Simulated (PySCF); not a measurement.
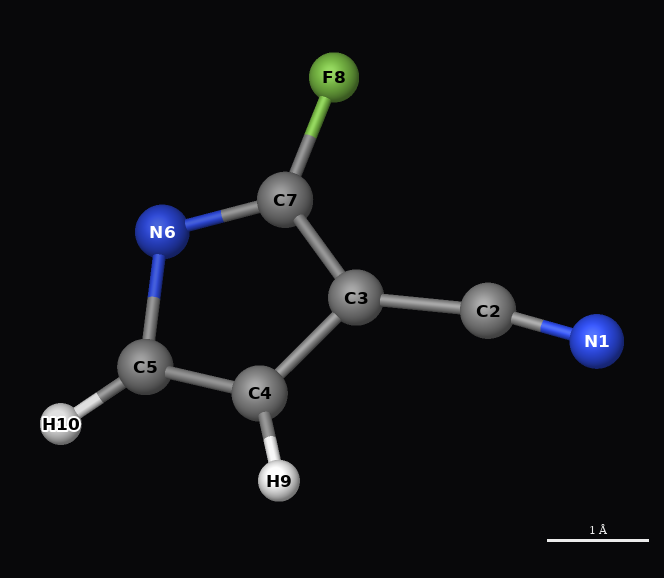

The view is orthographic, and the bar gives the scale. Charge −1, singlet. Geometry: a frame of a GFN2-xTB molecular-dynamics simulation, not a minimum.

Write Cartesian coordinates in Å in the frame of the picture: x to the right, y up, z towards the viewer, origin at the mean of the atomic positions.

```xyz
10
C5H2FN2
N    3.00  -0.29   0.96
C    1.91   0.02   0.61
C    0.59   0.15   0.18
C   -0.37  -0.81   0.36
C   -1.51  -0.55  -0.34
N   -1.34   0.80  -0.86
C   -0.12   1.13  -0.53
F    0.37   2.35  -0.92
H   -0.18  -1.68   0.97
H   -2.36  -1.12  -0.44
```

The PBE0/pcSseg-1 NMR shielding run behind this (10 atoms in its input) took 34 s of wall time on one thread (processor not recorded).
